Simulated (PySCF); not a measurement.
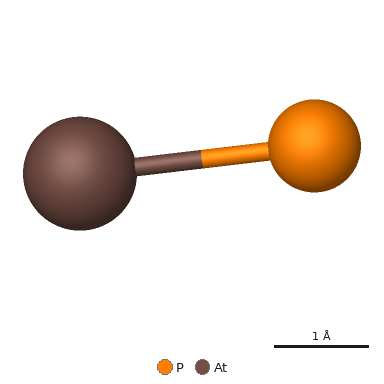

A diatomic species, drawn at its SCS-MP2/cc-pVDZ(-PP) (UHF) bond length. Charge 0, triplet. Singly occupied orbitals: π↑↑. Program: PySCF 2.14.0; P cc-pV(D+d)Z, At cc-pVDZ-PP with ECP60; scalar-relativistic core potentials.

Give the equilibrium distance, the harmonic wavenumber and the dissociation energy to ground-configuration atoms with BLYP/cc-pVDZ(-PP) (UKS); CCSD/cc-pVDZ(-PP) (UHF); HF/cc-pVDZ(-PP) (UHF); PW91/cc-pVDZ(-PP) (UKS); SCS-MP2/cc-pVDZ(-PP) (UHF); r2SCAN/cc-pVDZ(-PP) (UKS).

The species is PAt.

| level | r_e (Å) | ω_e (cm⁻¹) | D_e (eV) |
| --- | --- | --- | --- |
| BLYP/cc-pVDZ(-PP) (UKS) | 2.545 | 314 | 2.35 |
| CCSD/cc-pVDZ(-PP) (UHF) | 2.542 | 312 | 1.44 |
| HF/cc-pVDZ(-PP) (UHF) | 2.538 | 319 | 0.65 |
| PW91/cc-pVDZ(-PP) (UKS) | 2.509 | 332 | 2.51 |
| SCS-MP2/cc-pVDZ(-PP) (UHF) | 2.535 | 327 | 1.48 |
| r2SCAN/cc-pVDZ(-PP) (UKS) | 2.501 | 337 | 2.24 |
